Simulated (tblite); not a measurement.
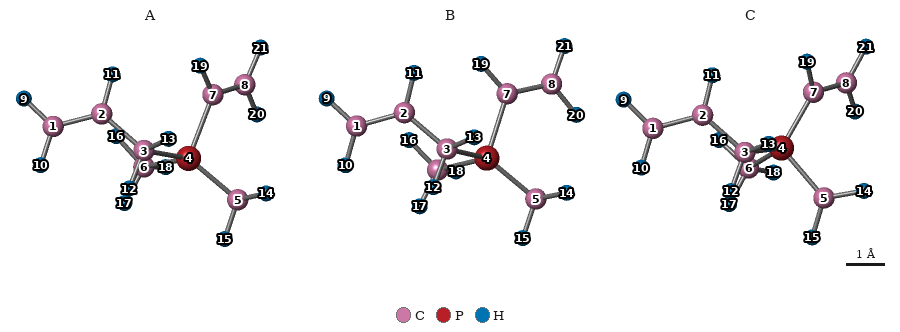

3 geometries from one relaxation of C7H13P, in shuffled order. Style: ball-and-stick. Shown at a tilt.

Computed with GFN2-xTB geometry optimisation, gas phase in tblite 0.8.0. 

Order the frames from highest to lowest energy.

Answer. C, A, B. They are steps 0, 36, 149, at +35.1 kcal/mol, +0.68 kcal/mol relative to the last. The atom that moves furthest after the best rigid fit is H20 (0.96 Å). Largest moves by element: H 0.96 Å, C 0.60 Å, P 0.30 Å. Some distances before and after: C3–P4 1.757 → 1.912 Å, P4–C7 1.707 → 1.806 Å, P4–C6 1.762 → 1.824 Å, P4–C5 1.739 → 1.701 Å. Bond angles that change, for instance: C3–P4–C5 101.9° → 128.7°, C3–P4–C7 115.1° → 100.6°, C3–P4–C6 112.7° → 101.1°. Among other motions, groups turn about P4–C7 by about 45°. The energy falls by 35.1 kcal/mol in 149 geometry steps.
